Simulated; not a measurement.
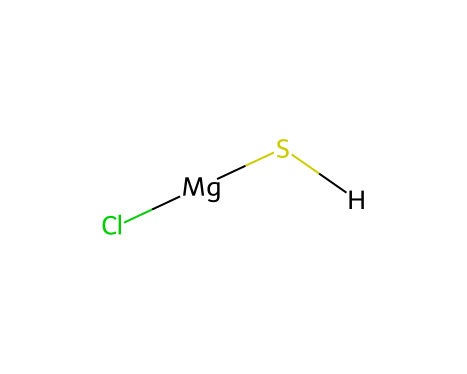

The drawing above gives the connectivity. The computed structure is the end point of a PBE-D4/def2-SVP optimisation. No frequency run is at hand to confirm it as a minimum.

Describe the 3D structure.

Formula ClHMgS. SMILES: `[SH][Mg][Cl]`. All atoms lie on one plane. Coordination: 1 S bent; 1 Mg linear.

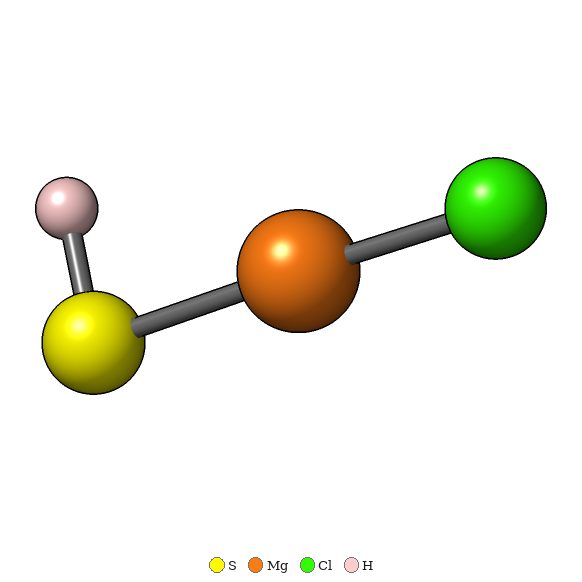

The run behind this (4 atoms in its input) took 3.5 s of wall time on 2 threads (processor not recorded). The program was a development build.
